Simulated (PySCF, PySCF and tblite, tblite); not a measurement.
# C₄H₇NOSSi: telling isomers apart by computed NMR, part 2 of 4

PySCF and tblite. Atoms count from 0. Earlier steps stand in the parts before.

### Step 8. GFN2-xTB relaxation, isomer C, conformer 1

The job: settings as JSON, then the geometry in Å.

```
{"job": {"xc": "GFN2-xTB", "basis": "xTB", "kind": "relax"}, "charge": 0, "multiplicity": 1}
C      2.825100     0.654200     0.183700
O      2.388400    -0.675700    -0.053900
C      1.089400    -0.827700    -0.222200
N      0.226300     0.184300    -0.207600
C     -1.055500    -0.303100    -0.413200
Si    -2.566100     0.838000    -0.459300
C     -1.156100    -1.660400    -0.616800
S      0.410300    -2.368200    -0.509300
H      2.371200     1.058500     1.098900
H      3.898200     0.648900     0.322400
H      2.582600     1.293900    -0.676800
H     -2.744800     1.534300     0.845200
H     -2.451400     1.853200    -1.528900
H     -3.787200     0.040800    -0.716700
H     -2.034700    -2.263000    -0.799400
```

What it wrote:

```text
step      E/eV     max force
  0    -655.45849    2.864
  1    -655.56773    1.109
  2    -655.59521    0.394
  3    -655.60793    0.376
  4    -655.61451    0.260
  5    -655.61830    0.141
  6    -655.62222    0.143
  7    -655.62556    0.189
  8    -655.62836    0.131
  9    -655.63010    0.088
 10    -655.63119    0.075
 11    -655.63201    0.097
 12    -655.63276    0.091
 13    -655.63337    0.072
 14    -655.63378    0.043
 15    -655.63406    0.038
 16    -655.63406    0.038
 17    -655.63419    0.037
 18    -655.63451    0.043
 19    -655.63462    0.042
 20    -655.63486    0.040
 21    -655.63504    0.038
 22    -655.63526    0.050
 23    -655.63555    0.057
 24    -655.63585    0.060
 25    -655.63614    0.043
 26    -655.63639    0.054
 27    -655.63662    0.058
 28    -655.63683    0.040
 29    -655.63703    0.037
 30    -655.63722    0.036
 31    -655.63741    0.045
 32    -655.63757    0.037
 33    -655.63767    0.022
 34    -655.63773    0.021
 35    -655.63778    0.019
 36    -655.63785    0.027
 37    -655.63793    0.028
 38    -655.63801    0.020
 39    -655.63809    0.034
 40    -655.63819    0.045
 41    -655.63829    0.039
 42    -655.63837    0.018
 43    -655.63842    0.014
 44    -655.63845    0.017
 45    -655.63848    0.021
 46    -655.63851    0.018
 47    -655.63854    0.011
 48    -655.63856    0.014
 49    -655.63858    0.012
 50    -655.63859    0.009
 51    -655.63860    0.007
 52    -655.63861    0.006
 53    -655.63861    0.005
 54    -655.63861    0.003
```

Relaxing gained 0.180 eV and moved the atoms by 0.08 Å on average (rms).

GFN2-xTB relaxation, isomer C, conformer 2:

The job: settings as JSON, then the geometry in Å.

```
{"job": {"xc": "GFN2-xTB", "basis": "xTB", "kind": "relax"}, "charge": 0, "multiplicity": 1}
C      3.290400    -0.129800     0.078700
O      2.103800     0.362800     0.701500
C      0.939700     0.051100     0.161200
N     -0.167000     0.505600     0.724400
C     -1.282800     0.085700     0.031200
Si    -3.039500     0.541200     0.558600
C     -1.024400    -0.669400    -1.100200
S      0.675200    -0.874500    -1.262300
H      3.308100    -1.225100     0.068600
H      3.381700     0.278300    -0.927700
H      4.139500     0.212400     0.661500
H     -4.019900    -0.043600    -0.393000
H     -3.356300    -0.000900     1.918400
H     -3.235800     2.013800     0.562800
H     -1.717000    -1.099600    -1.805800
```

What it wrote:

```text
step      E/eV     max force
  0    -655.37221    2.531
  1    -655.47645    0.859
  2    -655.50327    0.371
  3    -655.51656    0.232
  4    -655.52214    0.217
  5    -655.52803    0.204
  6    -655.53399    0.174
  7    -655.53921    0.196
  8    -655.54281    0.143
  9    -655.54566    0.136
 10    -655.54823    0.114
 11    -655.55064    0.152
 12    -655.55286    0.165
 13    -655.55480    0.138
 14    -655.55641    0.101
 15    -655.55752    0.081
 16    -655.55815    0.066
 17    -655.55855    0.066
 18    -655.55895    0.068
 19    -655.55938    0.057
 20    -655.55978    0.047
 21    -655.56012    0.047
 22    -655.56041    0.063
 23    -655.56068    0.054
 24    -655.56092    0.040
 25    -655.56109    0.037
 26    -655.56109    0.037
 27    -655.56115    0.024
 28    -655.56125    0.013
 29    -655.56127    0.015
 30    -655.56132    0.016
 31    -655.56135    0.016
 32    -655.56139    0.015
 33    -655.56142    0.019
 34    -655.56145    0.014
 35    -655.56148    0.016
 36    -655.56153    0.023
 37    -655.56159    0.030
 38    -655.56167    0.031
 39    -655.56173    0.021
 40    -655.56178    0.016
 41    -655.56181    0.020
 42    -655.56184    0.018
 43    -655.56186    0.009
 44    -655.56187    0.007
 45    -655.56188    0.009
 46    -655.56189    0.010
 47    -655.56189    0.007
 48    -655.56190    0.006
 49    -655.56190    0.006
 50    -655.56191    0.007
 51    -655.56191    0.005
 52    -655.56191    0.003
```

Relaxing gained 0.190 eV and moved the atoms by 0.08 Å on average (rms).

### Step 9. Shieldings, isomer C, conformer 1: PBE0/pcSseg-1

The job: settings as JSON, then the geometry in Å.

```
{"job": {"xc": "PBE0", "basis": "pcSseg-1", "kind": "nmr", "pop": false}, "charge": 0, "multiplicity": 1}
C      2.780213     0.687904     0.183260
O      2.347640    -0.642944    -0.046123
C      1.041539    -0.786823    -0.226031
N      0.156992     0.136987    -0.212453
C     -1.103150    -0.354089    -0.432941
Si    -2.533552     0.862430    -0.448060
C     -1.147354    -1.695409    -0.616327
S      0.428923    -2.409576    -0.516867
H      2.309264     1.093271     1.081337
H      3.859016     0.632656     0.308439
H      2.524046     1.324655    -0.666195
H     -2.603455     1.529103     0.852743
H     -2.308113     1.846422    -1.507412
H     -3.753584     0.094260    -0.703899
H     -2.002837    -2.310856    -0.803482
```

What it wrote:

```text
coarse grid: 14080 points
cycle   1  E = -973.5036509603  dE =  1.355e+00  |g| = 5.592e-01  |ddm| = 3.747e+00
cycle   2  E = -973.4259009287  dE =  7.775e-02  |g| = 8.390e-01  |ddm| = 9.994e-01
cycle   3  E = -973.5638839248  dE = -1.380e-01  |g| = 1.085e-01  |ddm| = 6.895e-01
cycle   4  E = -973.5655716563  dE = -1.688e-03  |g| = 7.305e-02  |ddm| = 1.651e-01
cycle   5  E = -973.5667345461  dE = -1.163e-03  |g| = 1.119e-02  |ddm| = 6.713e-02
cycle   6  E = -973.5667594925  dE = -2.495e-05  |g| = 4.004e-03  |ddm| = 1.445e-02
cycle   7  E = -973.5667628071  dE = -3.315e-06  |g| = 1.643e-03  |ddm| = 5.325e-03
final grid: 128312 points
cycle   8  E = -973.6254881577  dE = -1.672e-05  |g| = 1.250e-02  |ddm| = 2.877e-02
cycle   9  E = -973.6254186182  dE =  6.954e-05  |g| = 2.145e-02  |ddm| = 2.842e-02
cycle  10  E = -973.6255196085  dE = -1.010e-04  |g| = 2.959e-03  |ddm| = 2.068e-02
cycle  11  E = -973.6255216925  dE = -2.084e-06  |g| = 4.159e-04  |ddm| = 2.674e-03
cycle  12  E = -973.6255217262  dE = -3.364e-08  |g| = 1.340e-04  |ddm| = 4.142e-04
cycle  13  E = -973.6255217299  dE = -3.708e-09  |g| = 3.720e-05  |ddm| = 1.297e-04
cycle  14  E = -973.6255217302  dE = -3.129e-10  |g| = 1.868e-05  |ddm| = 5.968e-05
converged SCF energy = -973.6255217302

GIAO shielding tensors (ppm)
atom      isotropic    diamagn.    paramagn.     s11        s22        s33       span
  0 C      127.541     245.832    -118.291     99.309    105.503    177.811     78.503
  1 O      212.030     395.626    -183.597     90.519    264.129    281.442    190.923
  2 C        5.030     259.160    -254.130    -45.783     21.750     39.123     84.907
  3 N      -29.127     334.673    -363.800   -247.603    -41.249    201.471    449.074
  4 C       40.821     253.596    -212.774    -39.294     40.156    121.602    160.896
  5 Si     428.767     880.499    -451.732    407.300    417.274    461.727     54.427
  6 C       56.365     262.298    -205.933    -34.411     81.860    121.646    156.057
  7 S      295.862    1056.313    -760.450    121.817    365.102    400.669    278.851
  8 H       27.447      30.407      -2.960     23.853     25.346     33.143      9.290
  9 H       27.639      27.475       0.164     23.336     26.123     33.457     10.121
 10 H       27.447      29.909      -2.462     23.853     25.348     33.142      9.289
 11 H       27.198      28.848      -1.650     23.789     25.619     32.186      8.396
 12 H       27.198      28.615      -1.416     23.783     25.628     32.183      8.400
 13 H       27.484      28.555      -1.071     23.684     26.575     32.194      8.510
 14 H       24.871      31.986      -7.115     21.681     26.169     26.762      5.081
```

It took 26 s on 1 thread of Intel Xeon at 2.60GHz, shared host.

Key values: HOMO -6.68 eV, LUMO -0.49 eV; dipole 0.48 D.

### Step 10. Shieldings, isomer C, conformer 2: PBE0/pcSseg-1

The job: settings as JSON, then the geometry in Å.

```
{"job": {"xc": "PBE0", "basis": "pcSseg-1", "kind": "nmr", "pop": false}, "charge": 0, "multiplicity": 1}
C      3.213881    -0.118418     0.086989
O      2.065000     0.378238     0.737044
C      0.888994     0.089416     0.205225
N     -0.221965     0.479473     0.699505
C     -1.299748     0.056537    -0.025646
Si    -3.010712     0.549707     0.574794
C     -0.982201    -0.685258    -1.114559
S      0.727051    -0.884636    -1.272436
H      3.204422    -1.212468     0.052056
H      3.285901     0.268002    -0.934616
H      4.063040     0.225832     0.673397
H     -3.975845    -0.026588    -0.366099
H     -3.215735     0.008068     1.917163
H     -3.108337     2.008409     0.580556
H     -1.638159    -1.128323    -1.835285
```

What it wrote:

```text
coarse grid: 14080 points
cycle   1  E = -973.4889196180  dE =  1.386e+00  |g| = 5.895e-01  |ddm| = 3.736e+00
cycle   2  E = -973.3678551619  dE =  1.211e-01  |g| = 9.617e-01  |ddm| = 1.241e+00
cycle   3  E = -973.5559808449  dE = -1.881e-01  |g| = 1.314e-01  |ddm| = 9.107e-01
cycle   4  E = -973.5589300985  dE = -2.949e-03  |g| = 7.638e-02  |ddm| = 1.903e-01
cycle   5  E = -973.5602138494  dE = -1.284e-03  |g| = 1.244e-02  |ddm| = 7.376e-02
cycle   6  E = -973.5602460822  dE = -3.223e-05  |g| = 4.756e-03  |ddm| = 1.723e-02
cycle   7  E = -973.5602506014  dE = -4.519e-06  |g| = 2.030e-03  |ddm| = 6.200e-03
final grid: 128312 points
cycle   8  E = -973.6183904344  dE = -1.972e-05  |g| = 1.046e-02  |ddm| = 2.654e-02
cycle   9  E = -973.6183498641  dE =  4.057e-05  |g| = 1.663e-02  |ddm| = 2.400e-02
cycle  10  E = -973.6184128803  dE = -6.302e-05  |g| = 2.754e-03  |ddm| = 1.728e-02
cycle  11  E = -973.6184146895  dE = -1.809e-06  |g| = 3.829e-04  |ddm| = 2.573e-03
cycle  12  E = -973.6184147167  dE = -2.715e-08  |g| = 1.296e-04  |ddm| = 3.681e-04
cycle  13  E = -973.6184147203  dE = -3.588e-09  |g| = 3.042e-05  |ddm| = 1.273e-04
cycle  14  E = -973.6184147205  dE = -2.069e-10  |g| = 1.515e-05  |ddm| = 4.936e-05
converged SCF energy = -973.6184147205

GIAO shielding tensors (ppm)
atom      isotropic    diamagn.    paramagn.     s11        s22        s33       span
  0 C      126.820     245.328    -118.508     95.942    102.473    182.046     86.103
  1 O      197.643     396.732    -199.089     36.170    272.186    284.573    248.403
  2 C        7.253     258.435    -251.181    -39.701     29.868     31.593     71.294
  3 N      -37.292     331.997    -369.288   -269.824    -32.769    190.719    460.543
  4 C       38.042     255.181    -217.139    -43.106     36.269    120.963    164.069
  5 Si     428.156     880.108    -451.952    407.191    416.899    460.376     53.185
  6 C       59.144     262.371    -203.227    -27.702     81.035    124.099    151.800
  7 S      306.130    1058.604    -752.474    139.344    353.746    425.298    285.954
  8 H       27.931      28.891      -0.960     24.497     25.912     33.385      8.888
  9 H       27.932      28.891      -0.959     24.495     25.919     33.382      8.887
 10 H       27.222      26.911       0.312     22.722     25.544     33.401     10.679
 11 H       27.443      28.291      -0.847     23.538     26.707     32.086      8.548
 12 H       27.170      28.231      -1.061     23.715     25.536     32.258      8.543
 13 H       27.170      28.229      -1.059     23.723     25.528     32.259      8.536
 14 H       24.863      32.928      -8.065     21.377     25.880     27.333      5.956
```

Wall time 26 s (1 thread of Intel Xeon at 2.60GHz, shared host).

In short: HOMO -6.73 eV, LUMO -0.47 eV; dipole 2.90 D.

### Step 11. Averages, isomer C: properties at PBE0/pcSseg-1

The job: settings as JSON, then the geometry in Å.

```
{"job": {"study": "conf", "smiles": "COc1nc([SiH3])cs1", "search": {"seed": 4813, "n_embed": 60, "ff_keep": 14, "window": 2.5, "nmax": 4, "temps": [250, 298.15, 350], "t_ref": 298.15, "order": 0.001}, "level": {"nmr": {"xc": "PBE0", "basis": "pcSseg-1"}}, "kind": "conf"}, "charge": 0, "multiplicity": 1}
C      2.780213     0.687904     0.183260
O      2.347640    -0.642944    -0.046123
C      1.041539    -0.786823    -0.226031
N      0.156992     0.136987    -0.212453
C     -1.103150    -0.354089    -0.432941
Si    -2.533552     0.862430    -0.448060
C     -1.147354    -1.695409    -0.616327
S      0.428923    -2.409576    -0.516867
H      2.309264     1.093271     1.081337
H      3.859016     0.632656     0.308439
H      2.524046     1.324655    -0.666195
H     -2.603455     1.529103     0.852743
H     -2.308113     1.846422    -1.507412
H     -3.753584     0.094260    -0.703899
H     -2.002837    -2.310856    -0.803482
```

What it wrote:

```text
conformer  sym    E(xTB)   E(DFT)   G(298.15 K)  weight  dipole/D
    1     Cs      0.000    0.000    0.000   0.9995    0.484
    2     Cs      1.769    4.335    4.502   0.0005    2.903

mean shielding (ppm) by class
class atoms           250 K   298.15 K      350 K
  0 C  0            127.541    127.541     127.54
  1 O  1            212.028    212.023    212.009
  2 C  2               5.03      5.031      5.033
  3 N  3            -29.128    -29.131    -29.139
  4 C  4             40.821      40.82     40.817
  5 Si 5            428.767    428.766    428.766
  6 C  6             56.366     56.367     56.369
  7 S  7            295.864    295.868    295.878
  8 H  8,9,10        27.511     27.511     27.511
  9 H  11,12,13      27.293     27.293     27.293
 10 H  14            24.871     24.871     24.871
```

The search (ETKDG and KDG, MMFF94s, GFN2-xTB) embedded 60 structures, kept 2 distinct ones after the force field and 2 after xTB; 2 were carried on (window 2.5 kcal/mol at the search's own energies). Energies: PBE0/pcSseg-1 with D3(BJ).

Conformer by conformer (298 K):

```
no.  group  mirror pair  ΔE xTB  ΔE DFT    ΔG  weight (%)  μ (D)  C0–O1–C2–S7 (°)     A, B, C (GHz)
  1     Cs           no    0.00    0.00  0.00       100.0   0.48              180  2.31, 1.02, 0.72
  2     Cs           no    1.77    4.33  4.50         0.1   2.90                0  3.61, 0.85, 0.69
```

Energies in kcal/mol. ΔG holds xTB vibrations and rotation, symmetry numbers and mirror pairs.

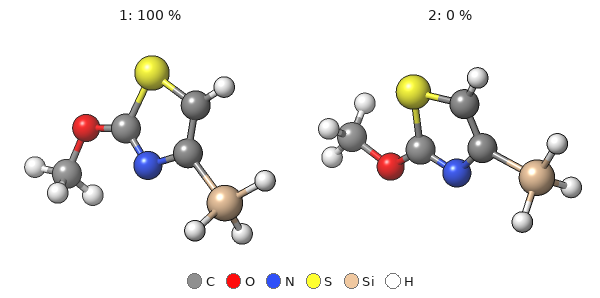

Conformers, most populated first.

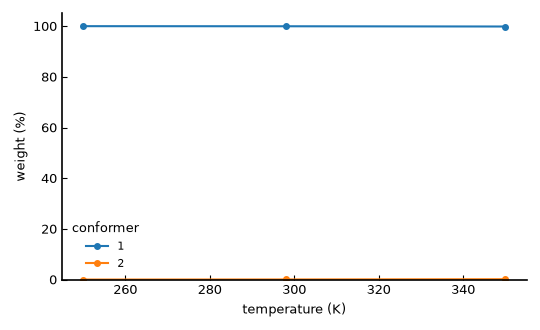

Weights against temperature.

How the weights hang on the way they are made:

```
                      scheme    1   2  mean μ (D)
             DFT free energy  100   0        0.48
DFT energy, symmetry counted  100   0        0.49
            DFT energy alone  100   0        0.49
xTB energy, symmetry counted   95   5        0.60
             xTB free energy   96   4        0.57
       lowest conformer only  100   0        0.48
               equal weights   50  50        1.69
```

Shifts against references run at the same level (13C TMS 186.9, 15N NH3 267.7, 17O H2O 336.1, 29Si TMS 349.2, 33S CS2 504, 1H TMS 31.72 ppm of shielding), by class of atoms, at 298 K:

```
        atoms                                          environment  no. 1  no. 2  average
           C2                       aromatic carbon bearing oxygen  181.9  179.7    181.9
           C4  substituted aromatic carbon next to a ring nitrogen  146.1  148.9    146.1
           C6                  aromatic CH next to the ring sulfur  130.6  127.8    130.6
           C0                            methyl carbon bonded to O   59.4   60.1     59.4
          H14   hydrogen on an aromatic CH next to the ring sulfur   6.85   6.85     6.85
H11, H12, H13                    hydrogen on a silicon bonded to C   4.42   4.46     4.42
  H8, H9, H10              hydrogen on a methyl carbon bonded to O   4.21   4.02     4.21
           O1                                         ether oxygen  124.0  138.4    124.1
           N3                   pyridine-type nitrogen of an azole  296.9  305.0    296.9
          Si5                             silicon bonded to C, 3 H  -79.6  -79.0    -79.6
           S7                                 aromatic ring sulfur    208    198      208
```

Effective distances for nuclear Overhauser effects, ⟨r⁻⁶⟩^(−1/6) over all pairs of two classes (Å): H11···H14 3.45.

### Step 12. GFN2-xTB relaxation, isomer D, conformer 1

The job: settings as JSON, then the geometry in Å.

```
{"job": {"xc": "GFN2-xTB", "basis": "xTB", "kind": "relax"}, "charge": 0, "multiplicity": 1}
C     -2.908000     0.799800     0.646800
O     -2.347000    -0.445300     0.289000
C     -1.002100    -0.517000     0.150100
C     -0.288800    -1.639100    -0.198500
N      1.082500    -1.507200    -0.291400
C      1.394200    -0.256600    -0.045000
Si     3.116800     0.362300    -0.081000
S      0.108000     0.795700     0.337900
H     -2.548200     1.144200     1.622600
H     -4.003300     0.662500     0.731700
H     -2.736700     1.550600    -0.130900
H     -0.736500    -2.620900    -0.367100
H      3.499900     0.919800     1.257200
H      4.102400    -0.705000    -0.427300
H      3.262300     1.464200    -1.072100
```

What it wrote:

```text
step      E/eV     max force
  0    -655.16174    2.554
  1    -655.31648    1.025
  2    -655.35786    0.525
  3    -655.36906    0.238
  4    -655.37427    0.175
  5    -655.37772    0.135
  6    -655.38021    0.146
  7    -655.38159    0.085
  8    -655.38250    0.081
  9    -655.38339    0.081
 10    -655.38430    0.071
 11    -655.38502    0.064
 12    -655.38549    0.052
 13    -655.38586    0.053
 14    -655.38621    0.058
 15    -655.38657    0.048
 16    -655.38691    0.064
 17    -655.38719    0.052
 18    -655.38740    0.032
 19    -655.38740    0.032
 20    -655.38748    0.024
 21    -655.38764    0.026
 22    -655.38770    0.024
 23    -655.38781    0.024
 24    -655.38787    0.018
 25    -655.38794    0.017
 26    -655.38798    0.015
 27    -655.38801    0.014
 28    -655.38804    0.014
 29    -655.38807    0.016
 30    -655.38809    0.016
 31    -655.38811    0.013
 32    -655.38814    0.011
 33    -655.38816    0.012
 34    -655.38818    0.013
 35    -655.38820    0.013
 36    -655.38821    0.012
 37    -655.38823    0.010
 38    -655.38824    0.008
 39    -655.38825    0.007
 40    -655.38825    0.006
 41    -655.38826    0.006
 42    -655.38826    0.005
 43    -655.38827    0.005
 44    -655.38827    0.006
 45    -655.38827    0.008
 46    -655.38828    0.010
 47    -655.38829    0.009
 48    -655.38830    0.006
 49    -655.38830    0.007
 50    -655.38831    0.007
 51    -655.38831    0.007
 52    -655.38831    0.007
 53    -655.38832    0.004
 54    -655.38832    0.004
 55    -655.38832    0.004
 56    -655.38832    0.005
 57    -655.38832    0.003
```

Relaxing gained 0.227 eV and moved the atoms by 0.05 Å on average (rms).

GFN2-xTB relaxation, isomer D, conformer 2:

The job: settings as JSON, then the geometry in Å.

```
{"job": {"xc": "GFN2-xTB", "basis": "xTB", "kind": "relax"}, "charge": 0, "multiplicity": 1}
C      3.162200     0.346400    -0.050900
O      2.134100     0.131600     0.910500
C      0.895200     0.047300     0.459700
C      0.346000     0.153800    -0.825700
N     -1.028700     0.012300    -0.909700
C     -1.527400    -0.182100     0.282900
Si    -3.304200    -0.403000     0.597100
S     -0.391300    -0.212200     1.576600
H      4.121000     0.385200     0.470000
H      3.000100     1.305400    -0.556400
H      3.188100    -0.474200    -0.774700
H      0.909100     0.310800    -1.722600
H     -3.576000    -1.723000     1.250600
H     -3.815200     0.643100     1.520500
H     -4.117400    -0.333400    -0.645200
```

What it wrote:

```text
step      E/eV     max force
  0    -655.12265    2.501
  1    -655.27943    1.066
  2    -655.31767    0.460
  3    -655.32963    0.222
  4    -655.33338    0.162
  5    -655.33620    0.119
  6    -655.33798    0.127
  7    -655.33893    0.103
  8    -655.33949    0.067
  9    -655.34006    0.062
 10    -655.34064    0.062
 11    -655.34105    0.054
 12    -655.34129    0.038
 13    -655.34129    0.038
 14    -655.34138    0.037
 15    -655.34167    0.032
 16    -655.34176    0.040
 17    -655.34201    0.040
 18    -655.34216    0.031
 19    -655.34235    0.034
 20    -655.34256    0.040
 21    -655.34283    0.042
 22    -655.34312    0.049
 23    -655.34339    0.052
 24    -655.34365    0.040
 25    -655.34388    0.046
 26    -655.34406    0.040
 27    -655.34419    0.035
 28    -655.34427    0.025
 29    -655.34434    0.026
 30    -655.34441    0.028
 31    -655.34448    0.023
 32    -655.34453    0.019
 33    -655.34457    0.013
 34    -655.34460    0.012
 35    -655.34462    0.012
 36    -655.34464    0.013
 37    -655.34465    0.008
 38    -655.34466    0.006
 39    -655.34466    0.005
 40    -655.34467    0.005
 41    -655.34467    0.005
 42    -655.34467    0.005
 43    -655.34467    0.003
```

The energy fell by 0.222 eV, and the atoms moved 0.06 Å (root mean square).

[end of part 2 of 4]
